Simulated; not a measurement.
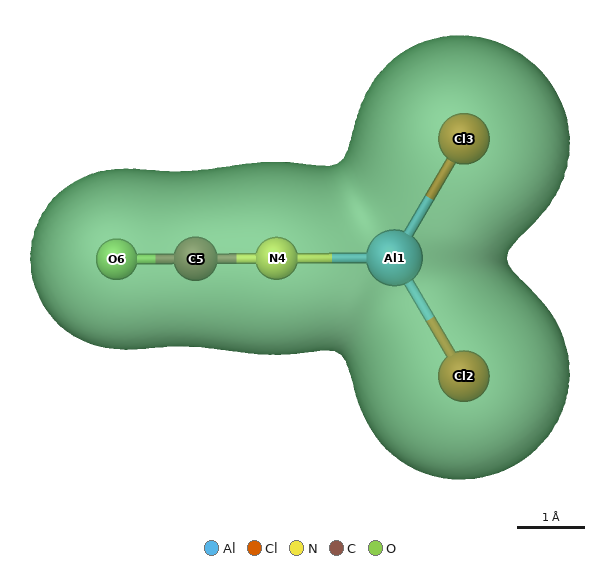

The picture shows: CAlCl₂NO (AlCl2(NCO)). Isosurface of the electron density at 0.05 e/Å³ (green), seen at a tilt.

Geometry: PBE-D4/def2-SVP.

These are results of RKS PBE0-D4/def2-TZVP, not measurements.

```
atom    x (Å)    y (Å)    z (Å)
  Al   0.5692   0.9835  -0.0009
  Cl   2.6597   0.9756   0.0362
  Cl  -0.4771   2.7933  -0.0388
   N  -0.3153  -0.5430   0.0000
   C  -0.9230  -1.5941   0.0012
   O  -1.5135  -2.6152   0.0022
```

**Which contacts does the surface bridge?**

At this value the surface is in one piece. It bridges the sampled C–O (1.18 Å), C–N (1.21 Å), Al–N (1.76 Å) and Al–Cl (2.09 Å) contacts, where the density stays above the isovalue. On the grid the lowest density along these lines, outside the cores, is 3.1 e/Å³ (C–O, 1.18 Å), 2.9 e/Å³ (C–N, 1.21 Å), 0.71 e/Å³ (Al–N, 1.76 Å) and 0.56 e/Å³ (Al–Cl, 2.09 Å).

The PBE0-D4/def2-TZVP single point behind this (6 atoms in its input) took 5.5 s of wall time on 4 threads of Intel Xeon at 2.5 GHz. The host was shared, so the time is rough. The program was a development build.
